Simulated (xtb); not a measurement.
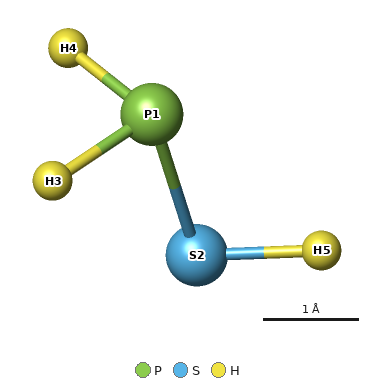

*The input geometry (ball-and-stick view, seen at a tilt; atoms are numbered from 1 in the order of the input).*

Bond lengths as drawn: H–P 1.39 to 1.40 Å, H–S 1.33 Å and P–S 2.09 Å.

# Molecular dynamics of PH₃S (charge +1)

- system: PH₃S, charge +1, multiplicity 2
- method: GFN-FF (xtb 6.7.1)

The geometry was optimised with GFN2-xTB.

### Input file (input.xyz)
```
5

P     -0.47631    -0.49173     0.43122
S      0.77769     0.92283    -0.45657
H      0.26818    -1.60667     0.04607
H     -1.33488    -0.62892    -0.66040
H      0.81522     1.73089     0.59818
```

### File detailed.inp
```
$md
   temp=298.15
   time=0.1
   step=1
   dump=4
   hmass=1
   shake=0
$end
```

Run on 1 thread of Arm Neoverse V1, 24 GiB of memory available, shared host.

Launched with:
```bash
xtb -I detailed.inp --gff --md -c 1 -u 1 -- input.xyz > run.log
```

### The program's output
```
* xtb version 6.7.1
   ID    Z sym.   atoms
    1   15 P      1
    2   16 S      2
    3    1 H      3-5

           -------------------------------------------------
          |                Calculation Setup                |
           -------------------------------------------------

          program call               : xtb -I detailed.inp --gff --md -c 1 -u 1 -- input.xyz
          coordinate file            : input.xyz
          omp threads                :                     1

          ==================== Thresholds ====================
          CN  :   150.00000
          rep :   500.00000
          disp:  2500.00000
          HB1 :   250.00000
          HB2 :   450.00000

          Pauling EN used:
          Z : 1  EN :  2.20
          Z :15  EN :  2.19
          Z :16  EN :  2.58
          electric field strengths (au): 0.000

           -------------------------------------------------
          |           Force Field Initialization            |
           -------------------------------------------------

          distances ...
          ----------------------------------------
          generating topology and atomic info file ...
          pair mat ...
          computing topology distances matrix with Floyd-Warshall algo ...
          making topology EEQ charges ...
          #fragments for EEQ constrain: 1
          ----------------------------------------
          generating topology and atomic info file ...
          pair mat ...
          computing topology distances matrix with Floyd-Warshall algo ...
          making topology EEQ charges ...
          #fragments for EEQ constrain: 1
          rings ...
          # BATM   4
          # H in HB   3

  atom   neighbors  erfCN metchar sp-hybrid imet pi  qest     coordinates
    1  P       3    2.79   0.00         3    0    0   0.211   -0.900095   -0.929235    0.814888
    2  S       2    1.92   0.00         3    0    0   0.199    1.469621    1.743896   -0.862792
    3  H       1    0.98   0.00         0    0    0   0.192    0.506787   -3.036166    0.087060
    4  H       1    0.98   0.00         0    0    0   0.192   -2.522558   -1.188487   -1.247975
    5  H       1    0.98   0.00         0    0    0   0.207    1.540543    3.270908    1.130396

          #atoms :   5
          #bonds :   4
          #angl  :   4
          #tors  :   2
          #nmol  :   1
          #optfrag :   1
           -------------------------------------------------
          |                   G F N - F F                   |
          |          A general generic force-field          |
          |                  Version 1.0.3                  |
           -------------------------------------------------
          Number of HB bonds (bound hydrogen)     3
          Number of HB bonds (unbound hydrogen)   0
          Number of XB bonds                      0

 E+G (total)                   0 d,  0 h,  0 min,  0.000 sec
 distance/D3 list               ...        0 min,  0.000 sec (  1.211%)
 non bonded repulsion           ...        0 min,  0.000 sec (  4.792%)
 dCN                            ...        0 min,  0.000 sec (  3.502%)
 EEQ energy and q               ...        0 min,  0.000 sec ( 19.457%)
 D3                             ...        0 min,  0.000 sec (  8.308%)
 EEQ gradient                   ...        0 min,  0.000 sec (  3.260%)
 bonds                          ...        0 min,  0.000 sec ( 10.844%)
 bend and torsion               ...        0 min,  0.000 sec ( 10.718%)
 bonded ATM                     ...        0 min,  0.000 sec (  2.662%)
 HB/XB (incl list setup)        ...        0 min,  0.000 sec ( 23.784%)

         :::::::::::::::::::::::::::::::::::::::::::::::::::::
         ::                     SUMMARY                     ::
         :::::::::::::::::::::::::::::::::::::::::::::::::::::
         :: total energy               1.045950328443 Eh    ::
         :: gradient norm              0.038671390145 Eh/a0 ::
         ::.................................................::
         :: bond energy               -0.389394614142 Eh    ::
         :: angle energy               0.005585043095 Eh    ::
         :: torsion energy             0.006632796821 Eh    ::
         :: repulsion energy           0.014718147497 Eh    ::
         :: electrostat energy         1.409888280785 Eh    ::
         :: dispersion energy         -0.001479313119 Eh    ::
         :: HB energy                  0.000000000000 Eh    ::
         :: XB energy                  0.000000000000 Eh    ::
         :: bonded atm energy         -0.000000012495 Eh    ::
         :: external energy            0.000000000000 Eh    ::
         :: add. restraining           0.000000000000 Eh    ::
         :: total charge               1.000000000000 e     ::
         :::::::::::::::::::::::::::::::::::::::::::::::::::::

           -------------------------------------------------
          |                Property Printout                |
           -------------------------------------------------

molecular dipole:
                 x           y           z       tot (Debye)
 q only:        0.034       0.051       0.057       0.213

           -------------------------------------------------
          | TOTAL ENERGY                1.045950328443 Eh   |
          | GRADIENT NORM               0.038671390145 Eh/α |
           -------------------------------------------------
           -------------------------------------------------
          |               Molecular Dynamics                |
           -------------------------------------------------
 trajectories on xtb.trj or xtb.trj.<n>

 MD time /ps        :    0.10
 dt /fs             :    1.00
 SCC accuracy       :    2.00
 temperature /K     :  298.15
 max steps          :   100
 block length (av.) :  5000
 dumpstep(trj) /fs  :    4.00     4
 dumpstep(coords)/fs: 1000.00  1000
 H atoms mass (amu) :     1
 # deg. of freedom  :    15
 SHAKE off
 Berendsen THERMOSTAT on
         time (ps)    <Epot>      Ekin   <T>   T     Etot
      0    0.00      0.00000   0.0198    0.    0.     1.06578
 average properties
 Epot               :   1.0404118967133977
 Epot (accurate SCC):   1.0507762418020874
 Ekin               :   8.1417050755818090E-003
 Etot               :   1.0485536017889796
 T                  :   342.79327272852248
 normal exit of md()
########################################################################
[WARNING] Runtime exception occurred
-1- gfnff_setup: Could not read topology file.
########################################################################

------------------------------------------------------------------------
------------------------------------------------------------------------
 total:
 *  cpu-time:     0 d,  0 h,  0 min,  0.005 sec
 * ratio c/w:     0.863 speedup
 SCF:
 *  cpu-time:     0 d,  0 h,  0 min,  0.000 sec
 * ratio c/w:     0.994 speedup
 MD:
 *  cpu-time:     0 d,  0 h,  0 min,  0.003 sec
 * ratio c/w:     0.789 speedup
```

### Standard error
```
normal termination of xtb
```

### Trajectory as extended XYZ (Å, eV, eV/Å), 25 frames, from step=0 to step=24
```
5
Properties=species:S:1:pos:R:3 step=0 time_fs=0.0 energy=28.46176
P    -0.4763   -0.4917    0.4312
S     0.7777    0.9228   -0.4566
H     0.2682   -1.6067    0.0461
H    -1.3349   -0.6289   -0.6604
H     0.8152    1.7309    0.5982
5
Properties=species:S:1:pos:R:3 step=1 time_fs=4.0 energy=28.69910
P    -0.4787   -0.4866    0.4285
S     0.7818    0.9155   -0.4561
H     0.3833   -1.5267    0.0704
H    -1.4964   -0.6978   -0.7272
H     0.7738    1.8262    0.7426
5
Properties=species:S:1:pos:R:3 step=2 time_fs=8.0 energy=28.56828
P    -0.4843   -0.4859    0.4259
S     0.7845    0.9165   -0.4536
H     0.4931   -1.4939    0.0483
H    -1.5235   -0.7261   -0.6450
H     0.7790    1.7675    0.6814
5
Properties=species:S:1:pos:R:3 step=3 time_fs=12.0 energy=28.75409
P    -0.4932   -0.4895    0.4230
S     0.7881    0.9221   -0.4507
H     0.5338   -1.4554    0.0354
H    -1.4341   -0.7391   -0.5040
H     0.8084    1.6773    0.5527
5
Properties=species:S:1:pos:R:3 step=4 time_fs=16.0 energy=28.53077
P    -0.4982   -0.4958    0.4276
S     0.7922    0.9255   -0.4572
H     0.4893   -1.4241    0.0301
H    -1.4225   -0.7875   -0.5397
H     0.8647    1.7775    0.6580
5
Properties=species:S:1:pos:R:3 step=5 time_fs=20.0 energy=28.65633
P    -0.5018   -0.5025    0.4386
S     0.7968    0.9325   -0.4641
H     0.4157   -1.4488    0.0133
H    -1.4525   -0.8598   -0.7094
H     0.9334    1.8591    0.7254
5
Properties=species:S:1:pos:R:3 step=6 time_fs=24.0 energy=28.47378
P    -0.5101   -0.5103    0.4472
S     0.8019    0.9460   -0.4650
H     0.3553   -1.5352   -0.0135
H    -1.3554   -0.8851   -0.7700
H     0.9910    1.7773    0.5745
5
Properties=species:S:1:pos:R:3 step=7 time_fs=28.0 energy=28.53236
P    -0.5214   -0.5205    0.4515
S     0.8063    0.9584   -0.4687
H     0.2883   -1.6226   -0.0191
H    -1.1589   -0.8526   -0.7009
H     1.0702    1.7512    0.4986
5
Properties=species:S:1:pos:R:3 step=8 time_fs=32.0 energy=28.56482
P    -0.5299   -0.5318    0.4579
S     0.8092    0.9659   -0.4788
H     0.2090   -1.6665    0.0188
H    -1.0347   -0.8223   -0.7381
H     1.1926    1.8743    0.6231
5
Properties=species:S:1:pos:R:3 step=9 time_fs=36.0 energy=28.59372
P    -0.5350   -0.5421    0.4674
S     0.8132    0.9761   -0.4841
H     0.1540   -1.6907    0.0898
H    -1.0157   -0.8065   -0.9202
H     1.2584    1.8753    0.6085
5
Properties=species:S:1:pos:R:3 step=10 time_fs=40.0 energy=28.67087
P    -0.5410   -0.5505    0.4712
S     0.8184    0.9883   -0.4836
H     0.1538   -1.7341    0.1669
H    -0.9953   -0.7644   -0.9720
H     1.2586    1.7458    0.4500
5
Properties=species:S:1:pos:R:3 step=11 time_fs=44.0 energy=28.53647
P    -0.5479   -0.5572    0.4678
S     0.8203    0.9941   -0.4881
H     0.1925   -1.7738    0.2415
H    -0.9557   -0.7089   -0.8368
H     1.3319    1.7488    0.4915
5
Properties=species:S:1:pos:R:3 step=12 time_fs=48.0 energy=28.75367
P    -0.5518   -0.5616    0.4653
S     0.8203    0.9957   -0.4943
H     0.2305   -1.7589    0.3056
H    -0.9733   -0.6958   -0.7675
H     1.4327    1.8091    0.6327
5
Properties=species:S:1:pos:R:3 step=13 time_fs=52.0 energy=28.52259
P    -0.5512   -0.5625    0.4679
S     0.8226    0.9992   -0.4923
H     0.2627   -1.6966    0.3399
H    -1.0764   -0.7520   -0.8877
H     1.4130    1.7169    0.5745
5
Properties=species:S:1:pos:R:3 step=14 time_fs=56.0 energy=28.73237
P    -0.5504   -0.5591    0.4673
S     0.8242    1.0009   -0.4874
H     0.3210   -1.6408    0.3350
H    -1.1560   -0.8351   -0.9268
H     1.3573    1.5830    0.4814
5
Properties=species:S:1:pos:R:3 step=15 time_fs=60.0 energy=28.44088
P    -0.5509   -0.5522    0.4600
S     0.8201    0.9954   -0.4891
H     0.4046   -1.6019    0.2965
H    -1.1547   -0.9094   -0.7747
H     1.4213    1.5837    0.6471
5
Properties=species:S:1:pos:R:3 step=16 time_fs=64.0 energy=28.65878
P    -0.5487   -0.5427    0.4520
S     0.8148    0.9880   -0.4878
H     0.4619   -1.5405    0.2378
H    -1.1425   -1.0042   -0.6265
H     1.4517    1.5582    0.7624
5
Properties=species:S:1:pos:R:3 step=17 time_fs=68.0 energy=28.43774
P    -0.5406   -0.5294    0.4492
S     0.8110    0.9816   -0.4782
H     0.4758   -1.4533    0.1741
H    -1.1991   -1.1662   -0.6654
H     1.3646    1.4299    0.6458
5
Properties=species:S:1:pos:R:3 step=18 time_fs=72.0 energy=28.64405
P    -0.5317   -0.5151    0.4460
S     0.8040    0.9725   -0.4715
H     0.4910   -1.3861    0.1130
H    -1.2298   -1.2970   -0.7091
H     1.3287    1.3401    0.6316
5
Properties=species:S:1:pos:R:3 step=19 time_fs=76.0 energy=28.56906
P    -0.5256   -0.5029    0.4381
S     0.7924    0.9605   -0.4711
H     0.5307   -1.3621    0.0605
H    -1.1609   -1.3035   -0.6187
H     1.4017    1.3295    0.8259
5
Properties=species:S:1:pos:R:3 step=20 time_fs=80.0 energy=28.65777
P    -0.5196   -0.4925    0.4291
S     0.7827    0.9500   -0.4649
H     0.5576   -1.3514    0.0367
H    -1.0590   -1.2499   -0.5136
H     1.4019    1.2804    0.8258
5
Properties=species:S:1:pos:R:3 step=21 time_fs=84.0 energy=28.60950
P    -0.5107   -0.4812    0.4261
S     0.7753    0.9418   -0.4544
H     0.5533   -1.3362    0.0565
H    -1.0384   -1.2792   -0.6017
H     1.3440    1.2045    0.6513
5
Properties=species:S:1:pos:R:3 step=22 time_fs=88.0 energy=28.57871
P    -0.5023   -0.4718    0.4261
S     0.7652    0.9342   -0.4523
H     0.5439   -1.3370    0.1121
H    -1.0461   -1.3148   -0.7656
H     1.4245    1.1977    0.6928
5
Properties=species:S:1:pos:R:3 step=23 time_fs=92.0 energy=28.64741
P    -0.4986   -0.4686    0.4226
S     0.7556    0.9285   -0.4538
H     0.5503   -1.3719    0.1880
H    -0.9900   -1.2241   -0.7917
H     1.5559    1.2232    0.7986
5
Properties=species:S:1:pos:R:3 step=24 time_fs=96.0 energy=28.50207
P    -0.4988   -0.4708    0.4172
S     0.7527    0.9272   -0.4496
H     0.5554   -1.4234    0.2781
H    -0.8910   -1.0498   -0.7210
H     1.5519    1.2111    0.6696
```

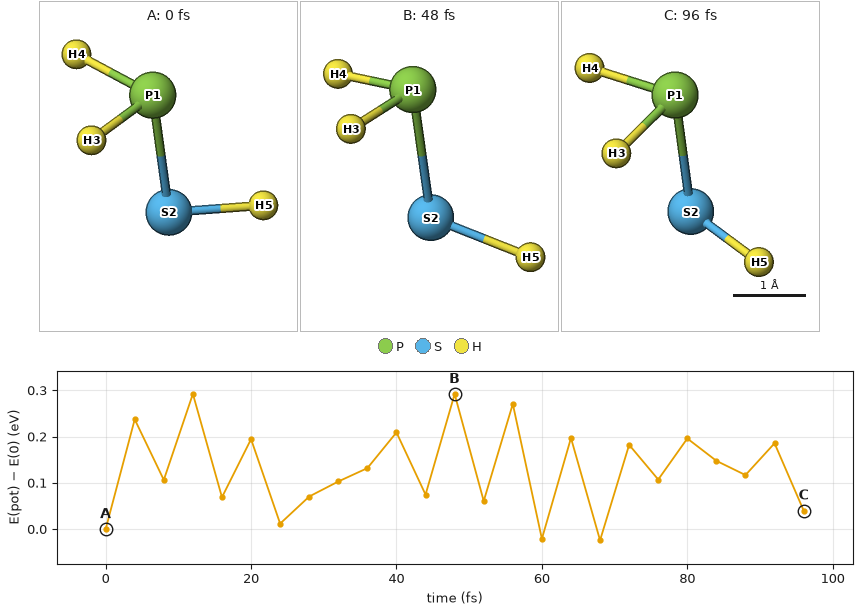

*Frames of the molecular dynamics (ball-and-stick, seen at a tilt) above the curves, on which the letters mark them.*

The trajectory kept here has 25 frames over 96 fs. The potential energy ends 0.040 eV above its first value. After an unweighted best fit of the last frame on the first, the root-mean-square displacement is 0.40 Å.

### Key numbers

| quantity | value |
| --- | --- |
| outcome | finished |
| trajectory | 25 frames kept, 96 fs |
| potential energy (first step) | 1.045950 hartree |
| dispersion energy (first step) | −0.001479 hartree |
| peak memory | 0.076 GiB |

### Notes

So short a trajectory is not equilibrated.
